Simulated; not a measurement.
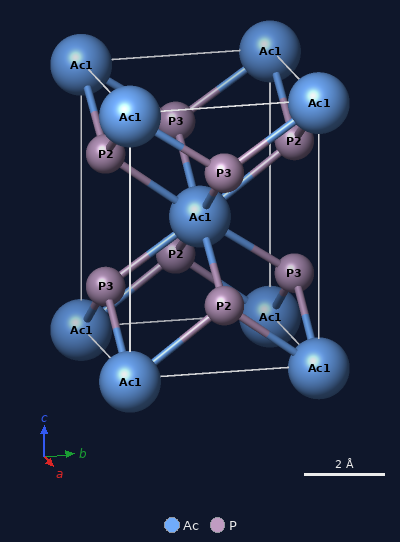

Figure 1. The input geometry (ball-and-stick view of the cell 2 times as large as that of the calculation, set on its symmetry axes, seen slightly off an axis; atoms are numbered from 1 in the order of the input).

## AcP2: single-point calculation

AcP2 (3 atoms in the cell), computed with DFT PBEsol, scalar-relativistic, plane waves, PAW, no spin polarisation.

The structure was built on a prototype by a generator; it need not be a known phase. It belongs to a series of runs on one base structure; here: atom 1 (Ac) moved 0.08 A along z. Figures and captions count atoms from 1; the log counts them from 0 in places.

### Output
```
Engine: dft, x86_64-unknown-linux-gnu
Pseudopotentials: kind: paw
Pseudopotential: Ac, paw, valence charge 21, recommended cutoff 590 eV (normal), Ac.paw
Pseudopotential: P, paw, valence charge 5, recommended cutoff 420 eV (normal), P.paw
Functional definition: PBEsol
  exchange = pbesol_x
  correlation = pbesol_c
Crystal: 3 atoms, lattice volume = 83.765 Å³
Basis set: ecut = 600 eV, 2741 PW (Γ), exchange–correlation on 90×90×90 points (8 copies of the dense FFT grid, shifted against one another)
Bands: 20, of which v1, the nominal top of the filled ones, is band 16 counted from 1 (15 counted from 0)
Symmetry: 8 space group operations
Space group: I4mm (ITA 107), of the structure as read, at distance tolerance 4.4e-5 Å
k-points: 59 of 512 (time reversal used)
Non-local potential: Ac, projectors of the file, l = 0: 3, l = 1: 3, l = 2: 3, l = 3: 3
Non-local potential: P, projectors of the file, l = 0: 2, l = 1: 2, l = 2: 2
PAW form: soft (Blöchl's): semilocal exchange-correlation on the pseudo side does not see the compensation charge
PAW frozen core: Ac, regenerated for the run's functional, and the local potential with it (the file was generated under x = pbe(κ = 0.804, μ = 0.2195149727645171), c = pbe(β = 0.06672455060314922))
PAW frozen core: P, regenerated for the run's functional, and the local potential with it (the file was generated under x = pbe(κ = 0.804, μ = 0.2195149727645171), c = pbe(β = 0.06672455060314922))
PAW one-centre angular grid: Ac, 590 points (default); XC on 64 Gauss nodes
PAW one-centre angular grid: P, 110 points (default); XC on 64 Gauss nodes
Initial density: superposition of atomic densities (chi_scale 0.1, normalization cell, long waves kept (reshape's long-wave potential 0.00 eV rms))
Initial wavefunctions: pseudopotential atomic-orbital guess
Functional: x = pbesol(κ = 0.804, μ = 0.12345679012345678), c = pbesol(β = 0.046)
SCF iter   1: F=—  HF=-17339.444853 eV  |F-HF|=—  |Δ(HF+E_count)|=         —  Δρ=2.44e-2  dr2=1.03e0  ethr=3.10e-3  ⟨swp⟩=11.8  Hψ=8661  notcnv=0
preconditioner: auto → Kerker (q_TF=auto, 2.312 Å⁻¹)  [metal: Δε(μ)=0.028 eV  Ē_g=9.912 eV  σ=0.050 eV  W_gap=0.30  n_scr=14 (ndim 8)  ℏωp=17.7 eV  f_vac=0.000  D(μ)=3.31/eV (n_scr^D=26)]
SCF iter   2: F=—  HF=-17339.221768 eV  |F-HF|=—  |Δ(HF+E_count)|=   2.23e-1  Δρ=1.45e-2  dr2=4.05e-1  ethr=3.10e-3  ⟨swp⟩=3.0  Hψ=2072  notcnv=0  defer=16
SCF iter   3: F=—  HF=-17339.089179 eV  |F-HF|=—  |Δ(HF+E_count)|=   1.33e-1  Δρ=3.59e-3  dr2=2.88e-2  ethr=1.31e-3  ⟨swp⟩=3.7  Hψ=2235  notcnv=0  defer=17
SCF iter   4: F=—  HF=-17339.083837 eV  |F-HF|=—  |Δ(HF+E_count)|=   5.34e-3  Δρ=1.15e-3  dr2=2.24e-3  ethr=9.29e-5  ⟨swp⟩=2.2  Hψ=1754  notcnv=0  defer=19
SCF iter   5: F=—  HF=-17339.084847 eV  |F-HF|=—  |Δ(HF+E_count)|=   1.01e-3  Δρ=3.91e-4  dr2=2.10e-4  ethr=7.21e-6  ⟨swp⟩=2.3  Hψ=1578  notcnv=0  defer=19
SCF iter   6: F=—  HF=-17339.085152 eV  |F-HF|=—  |Δ(HF+E_count)|=   3.04e-4  Δρ=1.24e-4  dr2=1.11e-5  ethr=6.77e-7  ⟨swp⟩=2.6  Hψ=1999  notcnv=0  defer=19
SCF iter   7: F=—  HF=-17339.085221 eV  |F-HF|=—  |Δ(HF+E_count)|=   6.91e-5  Δρ=1.84e-5  dr2=1.94e-7  ethr=3.58e-8  ⟨swp⟩=3.1  Hψ=2383  notcnv=0  defer=19
SCF iter   8: F=-17339.085222 eV  HF=-17339.085222 eV  |F-HF|=2.39e-8  |Δ(HF+E_count)|=   1.02e-6  Δρ=4.22e-6  dr2=1.19e-8  ethr=3.23e-10  ⟨swp⟩=18.1  Hψ=11391  notcnv=0
SCF 1 converged in 8 iterations: F = -17339.085222 eV  dr2 = 1.19e-8
  greatest PAW one-centre occupation: 0.994 electrons in one spin orbital (limit 2), on the Ac atom at site 0 (counted from 0), in its partial waves of l = 2
```

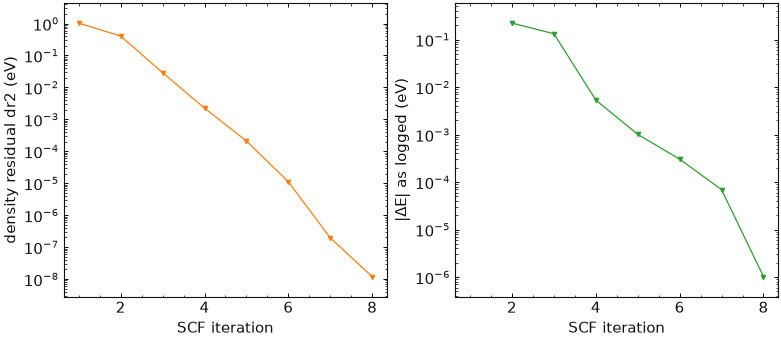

Figure 2. Convergence of the self-consistent field: density residual dr2 and size of the energy change against the SCF iteration. The residual falls at every step.

```
SCF converged after 8 iterations
Free energy (F): -17339.085222 eV
Harris-Foulkes:  -17339.085222 eV  (|F-HF|=2.39e-8)
Internal energy: -17339.080673 eV  (E = F + TS)
E sigma→0 (E₀):  -17339.082948 eV
Entropy (-TS):   -0.004548 eV (-1.516 meV/atom)
Fermi energy:    8.740258 eV
--- Per-component energies (eV) ---
  E_band       = -662.324221
  E_kinetic    = 535.516195
  E_local      = -3930.614691  (includes V_loc(G=0)·N_el)
  E_nonlocal   = 703.336622
  E_hartree    = 1412.714934
  E_xc         = -734.105595
  E_vxc        = -343.052102  (∫ρ·V_xc dr)
  E_paw        = -12587.540685  (= ΣΔE_a)
  E_vpaw       = -452.942164  (= ΣTr[D̂ρ^β])
  E_aug_tail   = 0.000731  (compensation charges beyond the density's cutoff)
  E_ewald      = -2738.718185
  E_core_change = 0.330001  (= ΣΔE_core)
  E_smearing   = -0.004548  (= −TS)
  E_closure    = 0.000000  (closes the sum)
  Σ components = -17339.085222   (vs F -17339.085222, Δ=0.00e0)
--- Forces (eV/Å), atoms counted from 1 ---
  atom   1  Ac     0.00000000     0.00000000    -0.53892588
  atom   2  P     -0.00000000     0.00000000     0.26942941
  atom   3  P      0.00000000    -0.00000000     0.26942941
  max |Σ_I F_I| component: 6.71e-5 eV/Å
--- Stress (GPa, compression-positive) ---
        0.284692       0.000000       0.000000
        0.000000       0.284692       0.000000
        0.000000       0.000000      -0.174005
  P = ⅓ Tr σ = 0.1318 GPa (1.318 kbar)
--- Band table (eV; the first three rows and the last of 59) ---
  k-point 0: bands = ["-64.2648", "-64.2642", "-64.2524", "-64.2524", "-64.2516", "-25.2399", "-5.1302", "-5.1302", "-5.1277", "-1.6628", "0.7542", "5.6594", "5.6647", "5.6647", "9.2710", "9.3044", "9.3044", "11.1415", "11.1914", "13.8878"]
  k-point 1: bands = ["-64.2648", "-64.2642", "-64.2524", "-64.2524", "-64.2516", "-25.2386", "-5.2500", "-5.1400", "-5.1379", "-1.4344", "0.6073", "5.7515", "5.7712", "6.0393", "8.9437", "8.9970", "9.0558", "11.6025", "11.6377", "14.2926"]
  k-point 2: bands = ["-64.2648", "-64.2642", "-64.2524", "-64.2524", "-64.2516", "-25.2353", "-5.4967", "-5.1633", "-5.1619", "-0.9692", "0.3992", "6.0185", "6.0352", "6.8382", "8.3857", "8.5654", "8.5792", "12.3241", "12.3440", "13.0918"]
  k-point 58: bands = ["-64.2648", "-64.2642", "-64.2524", "-64.2524", "-64.2516", "-25.2277", "-5.8352", "-5.2904", "-5.2904", "-0.3019", "0.6700", "4.8565", "7.2692", "7.2692", "8.7823", "8.7823", "9.7711", "11.0669", "13.0184", "13.4246"]
```

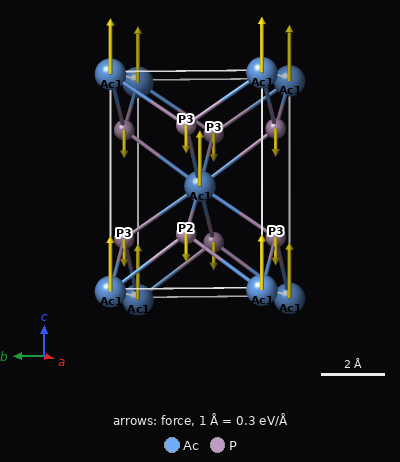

Figure 3. Forces on the atoms as yellow arrows (ball-and-stick view of the cell 2 times as large as that of the calculation, set on its symmetry axes, seen at an oblique angle; atoms are numbered from 1 in the order of the input). The largest act on Ac1 (0.54 eV/Å); P2, P3 (0.27 eV/Å). The geometry is not a stationary point of this energy.

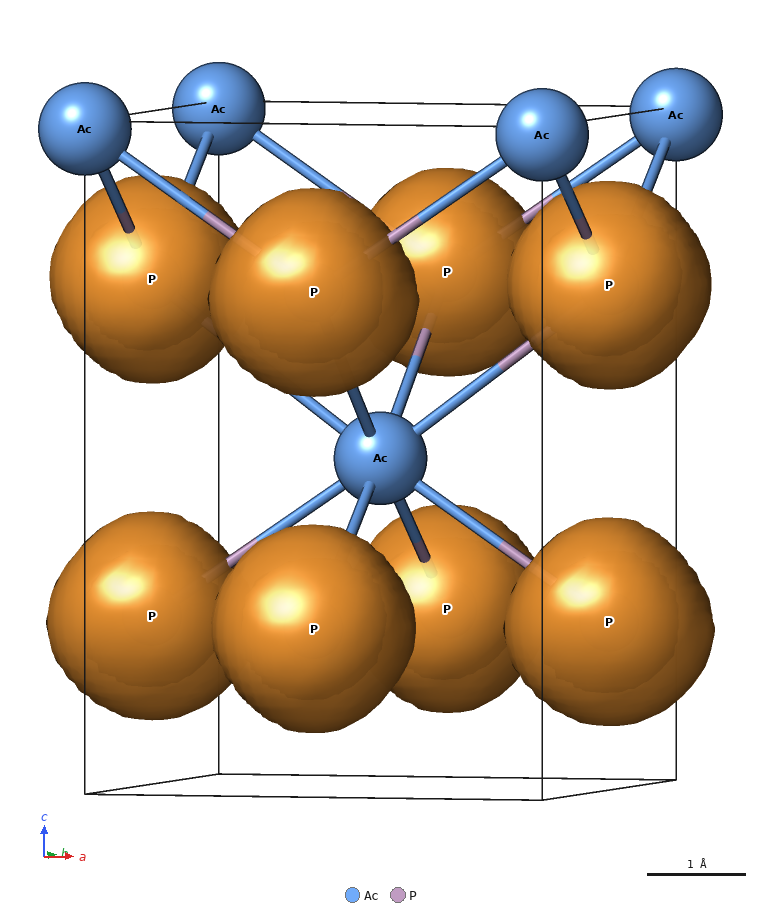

Figure 4. Isosurface of the electron localisation function at 0.8 (orange), seen at an oblique angle. Core shells and regions of very low density are left out. Sticks mark near contacts. The outline is the cell set on symmetry axes. Along the contacts the grid gives the following. Ac–P (2.96 Å): the ELF peaks at about 0.85 in the valence shell of P, 0.9 Å from its nucleus, and drops to about 0.25 between the two atoms (no shared pair; the contact is polar). Ac–P (3.05 Å): the ELF peaks at about 0.85 in the valence shell of P, 0.8 Å from its nucleus, and drops to about 0.20 between the two atoms (no shared pair; the contact is polar). The plotted fields are those of the smooth pseudo-waves, so they aren't physical inside the PAW spheres.

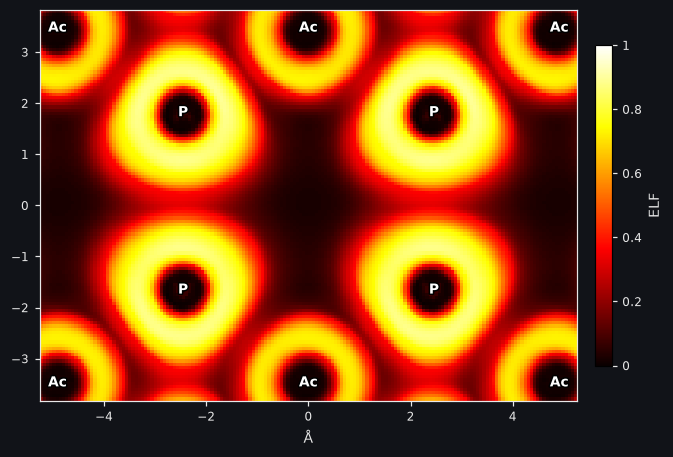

Figure 5. ELF on the (100) plane of the conventional cell. Ac–P (2.96 Å): the ELF peaks at about 0.85 in the valence shell of P, 0.9 Å from its nucleus, and drops to about 0.25 between the two atoms (a polar contact without a shared pair, in a metal). Ac–P (3.05 Å): the ELF peaks at about 0.85 in the valence shell of P, 0.8 Å from its nucleus, and drops to about 0.20 between the two atoms (a polar contact without a shared pair, in a metal). The strong features right at Ac lie inside the PAW spheres (semicore, d or f shells) and say nothing about bonding.

This output came from the following input.

### Input
```yaml
crystal:
  lattice:
    - [0.0, 3.4727813012, 3.4727813012]
    - [3.4727813012, 0.0, 3.4727813012]
    - [3.4727813012, 3.4727813012, 0.0]
  atoms:
    - { symbol: Ac, position: [0.0115181454, 0.0115181454, -0.0115181454] }
    - { symbol: P, position: [0.25, 0.25, 0.25] }
    - { symbol: P, position: [0.75, 0.75, 0.75] }
basis:
  ecutwfc: 600
  ecutrho_ratio: 5
kpoints:
  mp_grid: { grid: [8, 8, 8] }
hamiltonian:
  xc: pbesol
scf:
  occupations: { method: gaussian, width: 0.05 }
output:
  forces: true
  stress: true
  eigenvalues: true
  write_density: true
  write_potential: true
  elf: true
  volumetric_format: npy
```

Command:
```bash
dft run input.yaml --threads 4 --pin off --max-ram 4096MiB --backend cpu --events-out ev --progress --plain --runs-dir out
```

### Key numbers

| quantity | value |
| --- | --- |
| outcome | converged |
| space group (tolerance 0.01 Å) | I4mm (107) |
| electrons treated | 31 |
| free energy | −17339.0852 eV |
| Fermi energy | 8.740 eV |
| gap on the k-point mesh | none (metallic) |
| pressure | 0.13 GPa |
| largest force (length of the vector) | 0.539 eV/Å |
| hardware | 4 threads of Intel Xeon @ 2.50GHz (Skylake/Cascade Lake), 12 GiB of memory available, shared host |
| wall time | 7.5 s (CPU time 28 s) |
| peak memory | 0.65 GiB |

Spin–orbit coupling is left out, which matters for Ac.
